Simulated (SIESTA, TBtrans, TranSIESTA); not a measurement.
**Transport through Pt(111) with the stacking steps - -**

A study of how the conductance of Pt(111) with the stacking steps - - changes with the level of theory. The current runs along the third cell vector; the first and last atoms are layers of the leads.

Calculated with SIESTA 5.4.2, TranSIESTA 5.4.2 and TBtrans 5.4.2; PBE, numerical atomic orbitals (DZP), PseudoDojo norm-conserving files converted to PSML; other levels are named step by step, in the first sound run; inputs show where later runs differ.

## 1. Starting point

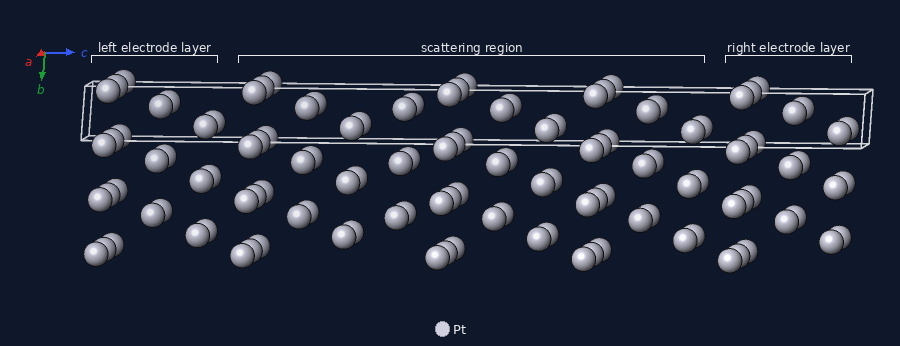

The starting structure, seen from the side, with the c axis across the page (platinum light grey). 2×3×1 cells are drawn. Some periodic images of atoms are drawn too.

The cell holds 16 atoms: 16 Pt. Its edges and angles: a = 2.807 Å, b = 2.807 Å, c = 36.673 Å, α = 90.0°, β = 90.0°, γ = 60.0°. Regions: left electrode layer, 3 atoms (3 Pt); scattering region, 10 atoms (10 Pt); right electrode layer, 3 atoms (3 Pt). The structure's axis is c.

Structure file:

```cif
data_structure
_symmetry_space_group_name_H-M 'P 1'
_symmetry_Int_Tables_number 1
_cell_length_a 2.8072
_cell_length_b 2.8072
_cell_length_c 36.6733
_cell_angle_alpha 90.000
_cell_angle_beta 90.000
_cell_angle_gamma 60.000
_cell_volume 250.28
loop_
_atom_site_label
_atom_site_type_symbol
_atom_site_fract_x
_atom_site_fract_y
_atom_site_fract_z
_atom_site_occupancy
Pt1 Pt 0.00000 0.00000 0.03125 1
Pt2 Pt 0.33333 0.33333 0.09375 1
Pt3 Pt 0.66667 0.66667 0.15625 1
Pt4 Pt 0.00000 0.00000 0.21875 1
Pt5 Pt 0.33333 0.33333 0.28125 1
Pt6 Pt 0.66667 0.66667 0.34375 1
Pt7 Pt 0.33333 0.33333 0.40625 1
Pt8 Pt 0.00000 0.00000 0.46875 1
Pt9 Pt 0.33333 0.33333 0.53125 1
Pt10 Pt 0.66667 0.66667 0.59375 1
Pt11 Pt 0.00000 0.00000 0.65625 1
Pt12 Pt 0.33333 0.33333 0.71875 1
Pt13 Pt 0.66667 0.66667 0.78125 1
Pt14 Pt 0.00000 0.00000 0.84375 1
Pt15 Pt 0.33333 0.33333 0.90625 1
Pt16 Pt 0.66667 0.66667 0.96875 1
```

## 2. Bulk run of the lead

First the electrode alone: a periodic run of one principal layer, saved for the self-energies. Its Fermi level is the reference for all that follows.

File ELEC.fdf:

```
SystemLabel ELEC
NumberOfAtoms 3
NumberOfSpecies 1
%block ChemicalSpeciesLabel
  1 78 Pt
%endblock ChemicalSpeciesLabel
LatticeConstant 1.0 Ang
%block LatticeVectors
  2.807214 0.000000 0.000000
  1.403607 2.431119 0.000000
  0.000000 0.000000 6.876242
%endblock LatticeVectors
AtomicCoordinatesFormat Ang
%block AtomicCoordinatesAndAtomicSpecies
  0.000000 0.000000 1.146040 1
  1.403607 0.810373 3.438121 1
  2.807214 1.620746 5.730201 1
%endblock AtomicCoordinatesAndAtomicSpecies
XC.Functional GGA
XC.Authors PBE
PAO.BasisSize DZP
PAO.EnergyShift 0.01 Ry
PAO.SplitNorm 0.15
Mesh.Cutoff 300 Ry
ElectronicTemperature 300 K
Spin non-polarized
MaxSCFIterations 200
SCF.MustConverge true
SCF.DM.Tolerance 0.0001
SCF.H.Tolerance 0.001 eV
SCF.Mixer.Method Pulay
SCF.Mixer.Weight 0.05
SCF.Mixer.History 10
WriteMullikenPop 1
%block kgrid.MonkhorstPack
  10 0 0 0.0
  0 10 0 0.0
  0 0 14 0.0
%endblock kgrid.MonkhorstPack
Diag.ParallelOverK true
TS.HS.Save true
TS.DE.Save true
```

On the command line:

```sh
> OMP_NUM_THREADS=1 mpirun -n 8 siesta ELEC.fdf > dzp.lead.out
```

The program printed:

```text
[set-up: chosen lines alone; mixer, timer, moment and ruler lines and repeats of a warning are left out throughout]
                           *  WELCOME TO SIESTA  *
reinit: Reading from file ELEC.fdf
reinit: System Label: ELEC
Semicore shell(s) with  8 electrons included in the valence for Pt
%block PAO.Basis                 # Define Basis set
# WARNING: This information might be incomplete!
Pt                    5                    # Species label, number of l-shells
 n=5   0   1                         # n, l, Nzeta
   2.496
   1.000
 n=6   0   2                         # n, l, Nzeta
   6.393      4.658
   1.000      1.000
 n=5   1   1                         # n, l, Nzeta
   2.949
   1.000
 n=6   1   1                         # n, l, Nzeta
   6.393
   1.000
 n=5   2   2                         # n, l, Nzeta
   4.859      3.270
   1.000      1.000
%endblock PAO.Basis
siesta: System type = bulk
initatomlists: Number of atoms, orbitals, and projectors:      3    57    96
redata: Spin configuration                          = none
redata: Mesh Cutoff                                 =   300.0000 Ry
redata: Max. number of SCF Iter                     =      200
Total number of electrons:    54.000000
siesta: k-grid: Number of k-points = 760
Attempting to read DM from file... Failed...
InitMesh: MESH = 30 x 30 x 72 = 64800
InitMesh: Mesh cutoff (required, used) =   300.000   303.015 Ry
[...]
iscf     Eharris(eV)        E_KS(eV)     FreeEng(eV)     dDmax    Ef(eV) dHmax(eV)
   scf:    1   -10639.025993   -10650.736373   -10650.747019  1.023445  0.455549  9.499371
   scf:    2   -10653.330022   -10652.052214   -10652.062899  0.077589  0.201280  8.519301
   scf:    3   -10659.811767   -10657.428027   -10657.440196  0.589295 -2.031822  0.131422
   scf:    4   -10657.430746   -10657.431464   -10657.443515  0.017671 -1.957826  0.176178
   scf:    5   -10657.433207   -10657.432494   -10657.444636  0.011340 -2.027985  0.036030
   scf:    6   -10657.432469   -10657.432482   -10657.444622  0.000688 -2.023915  0.042425
   scf:    7   -10657.432508   -10657.432509   -10657.444699  0.002559 -2.039741  0.004994
   scf:    8   -10657.432510   -10657.432510   -10657.444699  0.000017 -2.039779  0.004961
   scf:    9   -10657.432507   -10657.432509   -10657.444700  0.000347 -2.042224  0.000069
mix: Pulay -- inversion failed, > SVD [rank/size] 4 / 8
   scf:   10   -10657.432509   -10657.432509   -10657.444700  0.000005 -2.042193  0.000004
SCF Convergence by DM+H criterion
max |DM_out - DM_in|         :     0.0000048058
max |H_out - H_in|      (eV) :     0.0000035567
SCF cycle converged after 10 iterations
[...]
siesta: E_KS(eV) =           -10657.4325
[...]
Max    0.000008    constrained
[...]
siesta: Final energy (eV):
siesta:  Band Struct. =   -1751.852910
siesta:       Kinetic =    3038.155146
siesta:       Hartree =    1595.820461
siesta:         Edftu =       0.000000
siesta:       Eso     =       0.000000
siesta:    Ext. field =       0.000000
siesta:         Exch. =   -1821.012935
siesta:         Corr. =    -117.728332
siesta:     Bulk bias =       0.000000
siesta:   Exch.-corr. =   -1938.741267
siesta:  Ion-electron =   -6591.899805
siesta:       Ion-ion =   -6760.767043
siesta:       Ekinion =       0.000000
siesta: D3 dispersion =       0.000000
siesta:         Total =  -10657.432509
siesta:         Fermi =      -2.042193
[...]
WARNING: BASIS_ENTHALPY and BASIS_HARRIS_ENTHALPY files are deprecated. They will be removed in future releases.
[...]
Mulliken Atomic Populations:
Atom #   charge [q] valence [e]  Species
     1     0.000000   18.000000  Pt
     2    -0.000000   18.000000  Pt
     3     0.000000   18.000000  Pt
--------------------
 Total     0.000000
[...]
Job completed
Job completed
```

Elapsed: 4.1 s, on 8 MPI ranks of INTEL XEON PLATINUM 8581C at 2.30GHz (Emerald Rapids), shared host; peak memory 1.3 GiB.

This step gave:

- free energy: -10657.4447 eV
- Fermi energy: -2.042 eV
- orbitals: 57
- largest coupling past the next principal layer: 0 eV

SIESTA lists orbital radii in bohr. The longest on the lead's atoms, 6.39 bohr, is 3.38 Å, so two such orbitals overlap up to 6.77 Å; the nearest atoms of layers two apart are 9.31 Å apart. The projectors of the pseudopotentials let the Hamiltonian reach a little farther than the overlap.

A principal layer may touch only the next one. The stored Hamiltonian has no element past the next layer.

## 3. The junction at zero bias, case PBE, DZP

This step: PBE, numerical atomic orbitals (DZP), PseudoDojo norm-conserving files converted to PSML; open system by non-equilibrium Green functions (TranSIESTA 5.4.2).

The scattering region is made self-consistent with the leads attached; the density comes from a contour in the complex plane, and the charge is free to flow in or out.

File DEV.fdf:

```
SystemLabel DEV
NumberOfAtoms 16
NumberOfSpecies 1
%block ChemicalSpeciesLabel
  1 78 Pt
%endblock ChemicalSpeciesLabel
LatticeConstant 1.0 Ang
%block LatticeVectors
  2.807214 0.000000 0.000000
  1.403607 2.431119 0.000000
  0.000000 0.000000 36.673289
%endblock LatticeVectors
AtomicCoordinatesFormat Ang
%block AtomicCoordinatesAndAtomicSpecies
  0.000000 0.000000 1.146040 1
  1.403607 0.810373 3.438121 1
  2.807214 1.620746 5.730201 1
  0.000000 0.000000 8.022282 1
  1.403607 0.810373 10.314363 1
  2.807214 1.620746 12.606443 1
  1.403607 0.810373 14.898524 1
  0.000000 0.000000 17.190604 1
  1.403607 0.810373 19.482685 1
  2.807214 1.620746 21.774765 1
  0.000000 0.000000 24.066846 1
  1.403607 0.810373 26.358927 1
  2.807214 1.620746 28.651007 1
  0.000000 0.000000 30.943088 1
  1.403607 0.810373 33.235168 1
  2.807214 1.620746 35.527249 1
%endblock AtomicCoordinatesAndAtomicSpecies
XC.Functional GGA
XC.Authors PBE
PAO.BasisSize DZP
PAO.EnergyShift 0.01 Ry
PAO.SplitNorm 0.15
Mesh.Cutoff 300 Ry
ElectronicTemperature 300 K
Spin non-polarized
MaxSCFIterations 200
SCF.MustConverge true
SCF.DM.Tolerance 0.002
SCF.H.Tolerance 0.03 eV
TS.SCF.DM.Tolerance 0.0001
TS.SCF.H.Tolerance 2.205e-04 Ry
SCF.Mixer.Method Pulay
SCF.Mixer.Weight 0.05
SCF.Mixer.History 10
WriteMullikenPop 1
%block kgrid.MonkhorstPack
  10 0 0 0.0
  0 10 0 0.0
  0 0 2 0.0
%endblock kgrid.MonkhorstPack
%block TS.Elecs
  Left
  Right
%endblock TS.Elecs
%block TS.Elec.Left
  HS ELEC.TSHS
  DM-init bulk
  chemical-potential Left
  semi-inf-direction -A3
  electrode-position 1
  bulk true
  Eta 0.0001 eV
  Out-of-core true
  tbt.Out-of-core false
%endblock TS.Elec.Left
%block TS.Elec.Right
  HS ELEC.TSHS
  DM-init bulk
  chemical-potential Right
  semi-inf-direction +A3
  electrode-position end -1
  bulk true
  Eta 0.0001 eV
  Out-of-core true
  tbt.Out-of-core false
%endblock TS.Elec.Right
%block TS.ChemPots
  Left
  Right
%endblock TS.ChemPots
%block TS.ChemPot.Left
  mu V/2
  contour.eq
    begin
      C-Left
      T-Left
    end
%endblock TS.ChemPot.Left
%block TS.Contour.C-Left
  part circle
  from -120.0 eV + V/2 to -10 kT + V/2
  points 40
  method g-legendre
%endblock TS.Contour.C-Left
%block TS.Contour.T-Left
  part tail
  from prev to inf
  points 10
  method g-fermi
%endblock TS.Contour.T-Left
%block TS.ChemPot.Right
  mu -V/2
  contour.eq
    begin
      C-Right
      T-Right
    end
%endblock TS.ChemPot.Right
%block TS.Contour.C-Right
  part circle
  from -120.0 eV - V/2 to -10 kT - V/2
  points 40
  method g-legendre
%endblock TS.Contour.C-Right
%block TS.Contour.T-Right
  part tail
  from prev to inf
  points 10
  method g-fermi
%endblock TS.Contour.T-Right
TS.Elecs.Neglect.Principal true
TS.Contours.Eq.Pole 2.5 eV
%block TS.Contours.nEq
  neq
%endblock TS.Contours.nEq
%block TS.Contour.nEq.neq
  part line
  from -|V|/2 - 5 kT to |V|/2 + 5 kT
  delta 0.02 eV
  method mid-rule
%endblock TS.Contour.nEq.neq
Diag.ParallelOverK true
SaveElectrostaticPotential true
DM.UseSaveDM true
SolutionMethod transiesta
TS.Voltage 0 eV
TS.SCF.dQ.Converge false
TS.Contours.nEq.Eta 0.005 eV
```

On the command line:

```sh
> OMP_NUM_THREADS=1 mpirun -n 8 siesta DEV.fdf > dzp.scf0.out
```

The program printed:

```text
[set-up: chosen lines alone; mixer, timer, moment and ruler lines and repeats of a warning are left out throughout]
                           *  WELCOME TO SIESTA  *
reinit: Reading from file DEV.fdf
reinit: System Label: DEV
Semicore shell(s) with  8 electrons included in the valence for Pt
# WARNING: This information might be incomplete!
siesta: System type = bulk
initatomlists: Number of atoms, orbitals, and projectors:     16   304   512
redata: Spin configuration                          = none
redata: Mesh Cutoff                                 =   300.0000 Ry
redata: Max. number of SCF Iter                     =      200
Total number of electrons:   288.000000
siesta: k-grid: Number of k-points = 116
Electrode: Left has very few k-points in the semi-infinite direction, at least 20 is recommended.
ts: Voltage                                         =    0.0000 Volts
ts: Electronic temperature                          =  300.000000 K
ts: Solution method                                 =    BTD
ts:           >> Electrodes <<
ts: >> Left
ts:   Semi-infinite direction for electrode         = negative wrt. E3
ts:   Chemical shift                                =    0.000000 eV
ts:   Electronic temperature                        =  300.000000 K
ts:   Bulk H, S in electrode region                 =    T
ts: >> Right
ts:   Semi-infinite direction for electrode         = positive wrt. E3
ts:   Chemical shift                                =    0.000000 eV
ts:   Electronic temperature                        =  300.000000 K
ts:   Bulk H, S in electrode region                 =    T
ts:            >> Residual contour <<
ts:    Number of poles                              =   16
ts:          >> Equilibrium contour <<
 Left principal cell is perfect!
 Right principal cell is perfect!
Attempting to read DM, EDM from TSDE file... Failed...
Attempting to read DM from file... Failed...
transiesta: Initialization run using siesta
InitMesh: MESH = 30 x 30 x 384 = 345600
InitMesh: Mesh cutoff (required, used) =   300.000   303.015 Ry
[...]
iscf     Eharris(eV)        E_KS(eV)     FreeEng(eV)     dDmax    Ef(eV) dHmax(eV)
   scf:    1   -56741.495775   -56803.880950   -56803.941515  1.023403  0.453463 12.160427
   scf:    2   -56796.106438   -56803.856131   -56803.916192  0.106733  0.095706 59.390819
   scf:    3   -56279.159494   -56608.786838   -56608.848165  0.148706  0.276196273.771079
   scf:    4   -56735.894986   -56695.516360   -56695.577025  0.150059 -0.072237184.184509
   scf:    5   -56854.705787   -56837.910090   -56837.975109  0.504354 -2.914424  9.201626
   scf:    6   -56838.283255   -56839.176382   -56839.240306  0.063043 -3.258635  9.505838
   scf:    7   -56839.351899   -56839.466038   -56839.530620  0.012528 -3.208221  3.235643
   scf:    8   -56839.485110   -56839.525515   -56839.590113  0.004048 -3.189078  1.415739
   scf:    9   -56839.503797   -56839.520334   -56839.585058  0.001719 -3.189844  2.290805
   scf:   10   -56839.512548   -56839.516631   -56839.581377  0.001037 -3.197777  2.541313
   scf:   11   -56839.520904   -56839.519076   -56839.583813  0.000703 -3.192826  2.350411
   scf:   12   -56839.538238   -56839.530147   -56839.594940  0.001810 -3.208378  1.322788
   scf:   13   -56839.538236   -56839.534615   -56839.599529  0.002602 -3.246088  0.867400
   scf:   14   -56839.537410   -56839.536907   -56839.601905  0.001966 -3.284409  0.062363
   scf:   15   -56839.536864   -56839.536888   -56839.601904  0.000311 -3.289377  0.069122
   scf:   16   -56839.536916   -56839.536904   -56839.601917  0.000133 -3.287506  0.067800
   scf:   17   -56839.536901   -56839.536904   -56839.601927  0.000142 -3.289695  0.048175
   scf:   18   -56839.536905   -56839.536905   -56839.601937  0.000107 -3.290696  0.043303
   scf:   19   -56839.536901   -56839.536906   -56839.601950  0.000220 -3.292172  0.017319
SCF Convergence by DM+H criterion
max |DM_out - DM_in|         :     0.0002199943
max |H_out - H_in|      (eV) :     0.0173188381
SCF cycle converged after 19 iterations
[...]
*  WELCOME TO TRANSIESTA  *
[...]
transiesta: Initializing bulk DM in electrodes.
[...]
transiesta: Charge distribution, target =    288.00000
Total charge                  [Q]  :    287.99976
Device                        [D]  :    179.52254
Left                          [E1] :    53.52241
Left                 / device [C1] :     0.47803
Right                         [E2] :    53.52241
Right                / device [C2] :     0.47678
Other                         [O]  :      0.47759
Excess charge                [dQ]  : -2.38915E-04
ts-q:         D        E1        C1        E2        C2         dQ
ts-q:   179.738    53.522     0.504    53.522     0.476  0.240E+00
[...]
iscf     Eharris(eV)        E_KS(eV)     FreeEng(eV)     dDmax    Ef(eV) dHmax(eV)
ts-scf:    1   -64200.887029   -64201.869004   -64201.869004  0.012960 -3.292172 12.378503
ts-q:   189.595    53.522   -36.101    53.522     0.544 -0.264E+02
ts-scf:    2   -17757.299689   -49240.181671   -49240.181671 11.248477 -3.292172**********
[... further lines left out ...]
ts-q:   179.544    53.522     0.517    53.522     0.476  0.593E-01
ts-scf:   10   -64202.043840   -64202.087837   -64202.087837  0.001073 -3.292172  3.566622
ts-q:   179.543    53.522     0.511    53.522     0.478  0.538E-01
ts-scf:   11   -64201.805683   -64201.952320   -64201.952320  0.002963 -3.292172  3.083493
ts-q:   179.540    53.522     0.506    53.522     0.478  0.459E-01
ts-scf:   12   -64201.723642   -64201.844968   -64201.844968  0.002049 -3.292172  2.673993
ts-q:   179.522    53.522     0.474    53.522     0.477 -0.510E-02
ts-scf:   13   -64200.401420   -64201.198111   -64201.198111  0.020131 -3.292172  0.280965
ts-q:   179.523    53.522     0.478    53.522     0.477  0.813E-03
ts-scf:   14   -64201.445279   -64201.318526   -64201.318526  0.001806 -3.292172  0.072652
ts-q:   179.523    53.522     0.478    53.522     0.477  0.879E-03
ts-scf:   15   -64201.336312   -64201.327383   -64201.327383  0.000279 -3.292172  0.040671
ts-q:   179.522    53.522     0.478    53.522     0.477  0.506E-03
ts-scf:   16   -64201.378401   -64201.353132   -64201.353132  0.000807 -3.292172  0.034699
ts-q:   179.523    53.522     0.478    53.522     0.478  0.561E-03
ts-scf:   17   -64201.334997   -64201.344043   -64201.344043  0.000664 -3.292172  0.022567
ts-q:   179.522    53.522     0.478    53.522     0.478  0.982E-03
ts-scf:   18   -64201.405380   -64201.374457   -64201.374457  0.000713 -3.292172  0.011474
ts-q:   179.522    53.522     0.479    53.522     0.478  0.114E-02
ts-scf:   19   -64201.407233   -64201.390745   -64201.390745  0.000317 -3.292172  0.006434
ts-q:   179.522    53.522     0.479    53.522     0.478  0.110E-02
ts-scf:   20   -64201.392104   -64201.391450   -64201.391450  0.000074 -3.292172  0.005067
ts-q:   179.522    53.522     0.478    53.522     0.478  0.110E-02
ts-scf:   21   -64201.396187   -64201.393823   -64201.393823  0.000089 -3.292172  0.002632
SCF Convergence by DM+H criterion
max |DM_out - DM_in|         :     0.0000887097
max |H_out - H_in|      (eV) :     0.0026324181
     Q(TS) - Q(dev)          :     0.0010959955
SCF cycle converged after 21 iterations
[...]
siesta: E_KS(eV) =           -56839.5724
[...]
Max    0.247965    constrained
[...]
Max    0.145256    constrained
[...]
transiesta: Charge distribution, target =    288.00000
Total charge                  [Q]  :    288.00110
Device                        [D]  :    179.52235
Left                          [E1] :    53.52241
Left                 / device [C1] :     0.47850
Right                         [E2] :    53.52241
Right                / device [C2] :     0.47784
Other                         [O]  :      0.47759
Excess charge                [dQ]  :  1.09600E-03
[...]
siesta: Final energy (eV):
siesta:  Band Struct. =   -9703.266889
siesta:       Kinetic =   16204.253430
siesta:       Hartree =    8151.169454
siesta:         Edftu =       0.000000
siesta:       Eso     =       0.000000
siesta:    Ext. field =       0.000000
siesta:         Exch. =   -9712.187766
siesta:         Corr. =    -627.887508
siesta:     Bulk bias =       0.000000
siesta:   Exch.-corr. =  -10340.075274
siesta:  Ion-electron =  -34797.708304
siesta:       Ion-ion =  -36057.211682
siesta:       Ekinion =       0.000000
siesta: D3 dispersion =       0.000000
siesta:         Total =  -56839.572376
ts:         E-dN  =       0.000000
ts:     Band Stru =   -6065.610751
ts:       Kinetic =   10135.022847
ts:      Ion-elec =  -36090.299169
ts:         Total =  -64201.393823
siesta:         Fermi =      -3.292172
siesta: Atomic forces (eV/Ang):
siesta:      1   -0.000000   -0.000000    0.000200
siesta:      2    0.000000    0.000000    0.003025
siesta:      3   -0.000004   -0.000002    0.244013
siesta:      4   -0.000002   -0.000001    0.002181
siesta:      5    0.000002    0.000001   -0.145167
siesta:      6    0.000001    0.000001    0.013611
siesta:      7   -0.000000    0.000000    0.000067
siesta:      8   -0.000001   -0.000001   -0.013658
siesta:      9   -0.000002   -0.000001    0.145256
siesta:     10    0.000003    0.000002   -0.015813
siesta:     11    0.000000    0.000000   -0.005598
siesta:     12    0.000002    0.000002    0.002364
siesta:     13    0.000002    0.000001    0.023730
siesta:     14   -0.000002   -0.000001   -0.247965
siesta:     15   -0.000000    0.000000   -0.005732
siesta:     16    0.000000    0.000000   -0.000533
siesta: ----------------------------------------
siesta:    Tot   -0.000000   -0.000000   -0.000019
[...]
WARNING: BASIS_ENTHALPY and BASIS_HARRIS_ENTHALPY files are deprecated. They will be removed in future releases.
[...]
Mulliken Atomic Populations:
Atom #   charge [q] valence [e]  Species
     1     0.000000   18.000000  Pt
     2     0.000010   17.999990  Pt
     3    -0.000463   18.000463  Pt
     4     0.000081   17.999919  Pt
     5     0.005815   17.994185  Pt
     6    -0.011614   18.011614  Pt
     7     0.011478   17.988522  Pt
     8    -0.011587   18.011587  Pt
     9     0.005757   17.994243  Pt
    10    -0.000175   18.000175  Pt
    11    -0.000197   18.000197  Pt
    12     0.000005   17.999995  Pt
    13    -0.000084   18.000084  Pt
    14    -0.000123   18.000123  Pt
    15     0.000000   18.000000  Pt
    16     0.000000   18.000000  Pt
--------------------
 Total    -0.001096
[...]
Job completed
Job completed
```

Wall time 59 s (8 MPI ranks); peak memory 1.7 GiB.

This step gave:

```
orbitals                         : 304
excess charge of the open region : 0.0011 e
```

The open region is not held to a fixed charge; it ends 0.0011 electron over neutrality, which is small.

[end of part 1 of 3]

[Logs are printed without paths, hosts, clocks, repeated set-up lines and the standing remarks that a program may print on its own settings, such as how far it seeks lower states.]

[Hosts, paths, dates, database ids (printed as entryN), source tags and the programs' standing remarks are cut or masked in the printed files.]

[The hand estimate by Mott's formula is printed only where it lies within 25 % of the full integral.]
